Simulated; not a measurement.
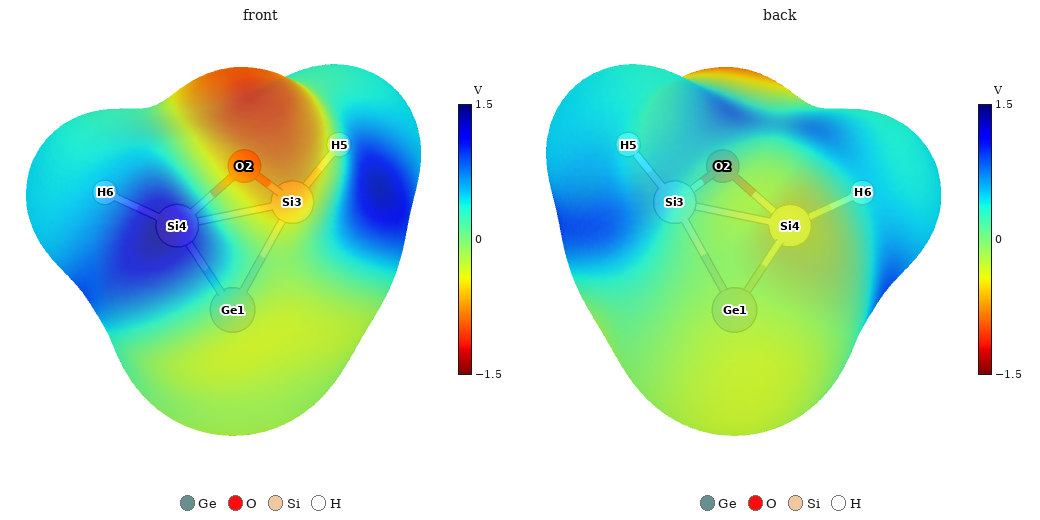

GeH2OSi2. The electrostatic potential painted on the density surface at 0.001 e/bohr³, seen from the front and from behind; red is negative and blue positive.

Geometry: PBE0-D3(BJ)/def2-SVP.

All numbers below come from an electronic-structure code, isolated molecule in a Gaussian basis; Kohn-Sham density functional theory, functional PBE0.

The calculation's input:

```
crystal:
  periodic: [false, false, false]
  atoms:
    - {symbol: Ge, position_ang: [-1.159488, 0.354627, 0.479728]}
    - {symbol: O, position_ang: [-1.690640, 0.186768, 3.691293]}
    - {symbol: Si, position_ang: [-2.222632, -0.672059, 2.299143]}
    - {symbol: Si, position_ang: [-0.459017, 0.815979, 2.668591]}
    - {symbol: H, position_ang: [-2.797494, -1.990643, 2.718749]}
    - {symbol: H, position_ang: [0.788089, 1.034668, 3.469901]}
basis:
  gaussian: {orbitals: def2-TZVPD}
hamiltonian: {xc: pbe0}
output: {forces: true, orbitals: {seedname: orbitals}}
```

Launched as:

```sh
dft run input.yaml --threads 2 --pin off --max-ram 4350MiB --events-out events.jsonl --progress --plain --runs-dir runs
```

### Where is the surface potential most negative and most positive?

The most negative region (about −1.1 V, or −25 kcal/mol for a unit charge) lies over O2, the most positive (about +1.3 V, or +30 kcal/mol for a unit charge) over Si3 and Si4. O2 is a likely acceptor of a hydrogen bond.

### How polar is the molecule by this calculation?

Its dipole moment is 0.48 D.

The run behind this (6 atoms in its input) took 9.6 s on 2 threads of Intel Xeon Platinum 8259CL (Skylake/Cascade Lake). The host was shared with other jobs. The program was a development build.
